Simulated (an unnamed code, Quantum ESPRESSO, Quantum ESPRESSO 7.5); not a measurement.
# Evanescent states of TiO2, fluorite type, lattice constant set to 4.588 Å

Wanted: the complex band structure of TiO2, fluorite type, lattice constant set to 4.588 Å, as for a tunnel barrier.

Main program and level: Quantum ESPRESSO 7.5; plane-wave DFT, PBE, GBRV ultrasoft pseudopotentials (cross-check by the unnamed code with PAW datasets).

The structure was built from a prototype and need not be the compound's stable phase.

## (1) The structure

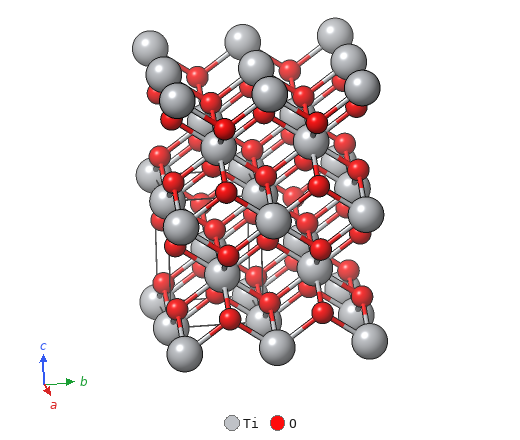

The starting structure, seen from the side, with the c axis up (titanium light grey, oxygen red). 2×2×2 cells are drawn. Some periodic images of atoms are drawn too.

## (2) Self-consistent run

pwcond needs a cell whose third axis lies along the current and stands perpendicular to the other two.

scf.in

```
&control
  prefix = 'scf'
  outdir = './out'
  pseudo_dir = './pseudo'
  calculation = 'scf'
  tprnfor = .true.
/
&system
  ibrav = 0
  nat = 6
  ntyp = 2
  ecutwfc = 40
  ecutrho = 200
  occupations = 'fixed'
  nbnd = 28
/
&electrons
  conv_thr = 1e-09
  mixing_beta = 0.6
  electron_maxstep = 120
/
ATOMIC_SPECIES
  Ti  47.8670  ti_pbe_v1.4.uspp.F.UPF
  O   15.9990  o_pbe_v1.2.uspp.F.UPF
CELL_PARAMETERS angstrom
  3.24420591208388 0.00000000000000 0.00000000000000
  0.00000000000000 3.24420591208388 0.00000000000000
  0.00000000000000 0.00000000000000 4.58800000000000
ATOMIC_POSITIONS crystal
  Ti  0.000000000000 0.000000000000 0.000000000000
  O   0.500000000000 0.000000000000 0.250000000000
  O   0.000000000000 0.500000000000 0.250000000000
  Ti  0.500000000000 0.500000000000 0.500000000000
  O   0.500000000000 0.000000000000 0.750000000000
  O   0.000000000000 0.500000000000 0.750000000000
K_POINTS automatic
  8 8 6 0 0 0
```

On the command line:

```sh
OMP_NUM_THREADS=1 mpirun -n 2 pw.x -nk 2 -in scf.in > scf.out
```

Log:

```text
Program PWSCF v.7.5 starts
[citation notice left out]

     Parallel version (MPI & OpenMP), running on       2 processor cores
     Number of MPI processes:                 2
     Threads/MPI process:                     1

     MPI processes distributed on     1 nodes
[...]
Current dimensions of program PWSCF are:
     Max number of different atomic species (ntypx) = 10
     Max number of k-points (npk) =  40000
     Max angular momentum in pseudopotentials (lmaxx) =  4
     Found identity + ( -0.5000 -0.5000 -0.5000) symmetry
     This is a supercell, fractional translations are disabled
     Message from routine setup:
     using ibrav=0 with symmetry is DISCOURAGED, use correct ibrav instead

     K-points division:     npool     =       2
     Subspace diagonalization in iterative solution of the eigenvalue problem:
     a serial algorithm will be used

     G-vector sticks info
     --------------------
     sticks:   dense  smooth     PW     G-vecs:    dense   smooth      PW
     Sum         593     481    145                15567    11115    1947

     Using Slab Decomposition

     bravais-lattice index     =            0
     lattice parameter (alat)  =       6.1307  a.u.
     unit-cell volume          =     325.8643 (a.u.)^3
     number of atoms/cell      =            6
     number of atomic types    =            2
     number of electrons       =        48.00
     number of Kohn-Sham states=           28
     kinetic-energy cutoff     =      40.0000  Ry
     charge density cutoff     =     200.0000  Ry
     scf convergence threshold =      1.0E-09
     mixing beta               =       0.6000
     number of iterations used =            8  plain     mixing
     Exchange-correlation= SLA  PW   PBE  PBE
                           (   1   4   3   4   0   0   0)

     celldm(1)=   6.130661  celldm(2)=   0.000000  celldm(3)=   0.000000
     celldm(4)=   0.000000  celldm(5)=   0.000000  celldm(6)=   0.000000

     crystal axes: (cart. coord. in units of alat)
               a(1) = (   1.000000   0.000000   0.000000 )
               a(2) = (   0.000000   1.000000   0.000000 )
               a(3) = (   0.000000   0.000000   1.414214 )

     reciprocal axes: (cart. coord. in units 2 pi/alat)
               b(1) = (  1.000000  0.000000  0.000000 )
               b(2) = (  0.000000  1.000000  0.000000 )
               b(3) = (  0.000000  0.000000  0.707107 )

     PseudoPot. # 1 for Ti read from file:
     ./pseudo/ti_pbe_v1.4.uspp.F.UPF
     Pseudo is Ultrasoft + core correction, Zval = 12.0
     Generated by new atomic code, or converted to UPF format
     Using radial grid of  851 points,  6 beta functions with:
                l(1) =   0
                l(2) =   0
                l(3) =   1
                l(4) =   1
                l(5) =   2
                l(6) =   2
     Q(r) pseudized with  6 coefficients,  rinner =    1.000   1.000   1.000
                                                       1.000   1.000

     PseudoPot. # 2 for O  read from file:
     ./pseudo/o_pbe_v1.2.uspp.F.UPF
     Pseudo is Ultrasoft + core correction, Zval =  6.0
     Generated by new atomic code, or converted to UPF format
     Using radial grid of  737 points,  5 beta functions with:
                l(1) =   0
                l(2) =   0
                l(3) =   1
                l(4) =   1
                l(5) =   2
     Q(r) pseudized with  8 coefficients,  rinner =    0.900   0.900   0.900
                                                       0.900   0.900

     atomic species   valence    mass     pseudopotential
     Ti               12.00    47.86700     Ti( 1.00)
     O                 6.00    15.99900     O ( 1.00)

     16 Sym. Ops., with inversion, found

   Cartesian axes

     site n.     atom                  positions (alat units)
         1        Ti     tau(   1) = (   0.0000000   0.0000000   0.0000000  )
         2        O      tau(   2) = (   0.5000000   0.0000000   0.3535534  )
         3        O      tau(   3) = (   0.0000000   0.5000000   0.3535534  )
         4        Ti     tau(   4) = (   0.5000000   0.5000000   0.7071068  )
         5        O      tau(   5) = (   0.5000000   0.0000000   1.0606602  )
         6        O      tau(   6) = (   0.0000000   0.5000000   1.0606602  )

     number of k points=    60
                       cart. coord. in units 2pi/alat
        k(    1) = (   0.0000000   0.0000000   0.0000000), wk =   0.0052083
        k(    2) = (   0.0000000   0.0000000   0.1178511), wk =   0.0104167
        k(    3) = (   0.0000000   0.0000000   0.2357023), wk =   0.0104167
        k(    4) = (   0.0000000   0.0000000  -0.3535534), wk =   0.0052083
        k(    5) = (   0.0000000   0.1250000   0.0000000), wk =   0.0208333
        k(    6) = (   0.0000000   0.1250000   0.1178511), wk =   0.0416667
        k(    7) = (   0.0000000   0.1250000   0.2357023), wk =   0.0416667
        k(    8) = (   0.0000000   0.1250000  -0.3535534), wk =   0.0208333
        k(    9) = (   0.0000000   0.2500000   0.0000000), wk =   0.0208333
        k(   10) = (   0.0000000   0.2500000   0.1178511), wk =   0.0416667
[...]
k(   60) = (  -0.5000000  -0.5000000  -0.3535534), wk =   0.0052083

     Dense  grid:    15567 G-vectors     FFT dimensions: (  27,  27,  40)

     Smooth grid:    11115 G-vectors     FFT dimensions: (  25,  25,  36)

     Estimated max dynamical RAM per process >      54.90 MB

     Estimated total dynamical RAM >     106.01 MB

     Check: negative core charge=   -0.000008

     Initial potential from superposition of free atoms

     starting charge      45.9999, renormalised to      48.0000

     negative rho (up, down):  2.523E-03 0.000E+00
     Starting wfcs are   36 randomized atomic wfcs

     total cpu time spent up to now is        1.7 secs

     per-process dynamical memory:    37.9 Mb

     Self-consistent Calculation

     iteration #  1     ecut=    40.00 Ry     beta= 0.60
     Davidson diagonalization with overlap
     ethr =  1.00E-02,  avg # of iterations =  2.1

     negative rho (up, down):  3.944E-03 0.000E+00

     total cpu time spent up to now is        3.0 secs

     total energy              =    -367.51943738 Ry
     estimated scf accuracy    <       1.41900928 Ry

     iteration #  2     ecut=    40.00 Ry     beta= 0.60
[...]
negative rho (up, down):  2.205E-03 0.000E+00

[...]
total energy              =    -365.96021065 Ry
     estimated scf accuracy    <      13.73370949 Ry

     iteration #  3     ecut=    40.00 Ry     beta= 0.60
[...]
negative rho (up, down):  2.236E-03 0.000E+00

[...]
total energy              =    -368.25383555 Ry
     estimated scf accuracy    <       0.27831338 Ry

     iteration #  4     ecut=    40.00 Ry     beta= 0.60
[...]
negative rho (up, down):  2.299E-03 0.000E+00

[...]
total energy              =    -368.21792132 Ry
     estimated scf accuracy    <       0.14466132 Ry

     iteration #  5     ecut=    40.00 Ry     beta= 0.60
[...]
negative rho (up, down):  2.393E-03 0.000E+00

[...]
total energy              =    -368.23471135 Ry
     estimated scf accuracy    <       0.00594633 Ry

     iteration #  6     ecut=    40.00 Ry     beta= 0.60
[...]
negative rho (up, down):  2.395E-03 0.000E+00

[...]
total energy              =    -368.23984469 Ry
     estimated scf accuracy    <       0.00390360 Ry

     iteration #  7     ecut=    40.00 Ry     beta= 0.60
[...]
negative rho (up, down):  2.407E-03 0.000E+00

[...]
total energy              =    -368.23866307 Ry
     estimated scf accuracy    <       0.00283987 Ry

     iteration #  8     ecut=    40.00 Ry     beta= 0.60
[...]
negative rho (up, down):  2.399E-03 0.000E+00

[...]
total energy              =    -368.24126449 Ry
     estimated scf accuracy    <       0.00060681 Ry

     iteration #  9     ecut=    40.00 Ry     beta= 0.60
[...]
negative rho (up, down):  2.402E-03 0.000E+00

[...]
total energy              =    -368.24124942 Ry
     estimated scf accuracy    <       0.00016425 Ry

     iteration # 10     ecut=    40.00 Ry     beta= 0.60
[...]
negative rho (up, down):  2.403E-03 0.000E+00

[...]
total energy              =    -368.24127921 Ry
     estimated scf accuracy    <       0.00000141 Ry

     iteration # 11     ecut=    40.00 Ry     beta= 0.60
[...]
negative rho (up, down):  2.403E-03 0.000E+00

[...]
total energy              =    -368.24127976 Ry
     estimated scf accuracy    <       0.00000051 Ry

     iteration # 12     ecut=    40.00 Ry     beta= 0.60
[...]
negative rho (up, down):  2.403E-03 0.000E+00

[...]
total energy              =    -368.24127989 Ry
     estimated scf accuracy    <       0.00000004 Ry

     iteration # 13     ecut=    40.00 Ry     beta= 0.60
[...]
negative rho (up, down):  2.403E-03 0.000E+00

[...]
total energy              =    -368.24127989 Ry
     estimated scf accuracy    <       0.00000003 Ry

     iteration # 14     ecut=    40.00 Ry     beta= 0.60
[...]
negative rho (up, down):  2.403E-03 0.000E+00

[...]
End of self-consistent calculation

          k = 0.0000 0.0000 0.0000 (  1417 PWs)   bands (ev):

   -42.7227 -42.6590 -19.3101 -18.9590 -18.9590 -18.8215 -18.8215 -18.8215
    -5.9703  -3.3339  -3.3110  -1.2581   6.4661   7.7154   7.7154   7.7155
     9.5382   9.5382  12.3086  12.3086  13.7455  13.7455  13.7455  14.7368
    15.9749  15.9750  16.8885  16.8948

          k = 0.0000 0.0000 0.1179 (  1393 PWs)   bands (ev):

   -42.7184 -42.6633 -19.2801 -18.9499 -18.9499 -18.8573 -18.8307 -18.8307
    -5.8225  -3.5572  -3.2066  -1.4481   6.8612   7.7858   7.7858   8.1195
     9.3026   9.3026  12.5770  12.5770  12.8701  13.7571  13.7571  13.9841
    16.0315  16.3984  16.8274  16.9525

          k = 0.0000 0.0000 0.2357 (  1386 PWs)   bands (ev):

   -42.7068 -42.6749 -19.1964 -18.9526 -18.9248 -18.9248 -18.8560 -18.8560
    -5.4051  -4.1163  -2.9051  -1.9103   7.9358   7.9990   7.9990   8.8215
     8.8215   9.2079  11.2079  12.4271  13.1091  13.1091  13.7339  13.7339
    16.1894  16.6481  16.8955  17.0799

          k = 0.0000 0.0000-0.3536 (  1362 PWs)   bands (ev):

   -42.6909 -42.6908 -19.0774 -19.0773 -18.8905 -18.8905 -18.8903 -18.8903
    -4.7940  -4.7940  -2.4455  -2.4455   8.3533   8.3533   8.3533   8.3533
     9.4633   9.4633  10.7292  10.7292  13.5417  13.5417  13.5417  13.5417
    16.4133  16.4136  17.1110  17.1112

          k = 0.0000 0.1250 0.0000 (  1399 PWs)   bands (ev):

   -42.7179 -42.6591 -19.2845 -18.9931 -18.9519 -18.8678 -18.8323 -18.8247
    -5.8057  -3.3317  -3.3199  -1.4698   6.6447   7.7886   7.8519   8.1093
     9.4063   9.5893  12.0756  12.3784  13.2080  13.2684  13.7605  14.6358
    16.1448  16.3872  16.9420  16.9729

          k = 0.0000 0.1250 0.1179 (  1393 PWs)   bands (ev):

   -42.7140 -42.6630 -19.2615 -18.9796 -18.9434 -18.9105 -18.8333 -18.8307
    -5.6675  -3.5458  -3.2180  -1.6356   7.0187   7.9121   7.9356   8.3941
     9.2528   9.3460  12.3581  12.5597  12.9374  13.2614  13.3044  13.9324
    16.3870  16.5211  16.8485  17.0338

[...]
highest occupied, lowest unoccupied level (ev):    14.7369   15.9749

!    total energy              =    -368.24127989 Ry
     estimated scf accuracy    <          5.1E-11 Ry

     The total energy is the sum of the following terms:
     one-electron contribution =     -69.19835015 Ry
     hartree contribution      =      66.83924410 Ry
     xc contribution           =     -66.05771669 Ry
     ewald contribution        =    -299.82445715 Ry

     convergence has been achieved in  14 iterations

     negative rho (up, down):  2.403E-03 0.000E+00

     Forces acting on atoms (cartesian axes, Ry/au):

     atom    1 type  1   force =     0.00000000    0.00000000    0.00000000
     atom    2 type  2   force =     0.00000000    0.00000000    0.00000789
     atom    3 type  2   force =     0.00000000    0.00000000    0.00000789
     atom    4 type  1   force =     0.00000000    0.00000000    0.00000000
     atom    5 type  2   force =     0.00000000    0.00000000   -0.00000789
     atom    6 type  2   force =     0.00000000    0.00000000   -0.00000789

     Total force =     0.000016     Total SCF correction =     0.000008
     SCF correction compared to forces is large: reduce conv_thr to get better values

[...]
=------------------------------------------------------------------------------=
   JOB DONE.
=------------------------------------------------------------------------------=
```

Run time: 22 s. Hardware: 2 MPI ranks of AMD EPYC 7R43, shared host; peak memory 0.21 GiB.

This step gave:

| Quantity | Value |
| --- | --- |
| free energy | -5010.1778 eV |
| valence top, on the run's zero | 14.74 eV |
| conduction bottom, on the run's zero | 15.97 eV |
| gap by band count | 1.238 eV |

The run needed 14 iterations to bring the estimated error under 1e-09 Ry.

(Continued in part 2 of 3.)

[Logs are printed without paths, hosts, clocks, repeated set-up lines and the standing remarks that a program may print on its own settings, such as how far it seeks lower states.]

[Hosts, paths, dates, database ids (printed as entryN), source tags and the programs' standing remarks are cut or masked in the printed files.]

[Maps of the electrostatic potential energy from the unnamed code leave out the sawtooth potential of an applied field or a dipole correction, so their vacuum need not be flat; planar profiles and work functions include it.]
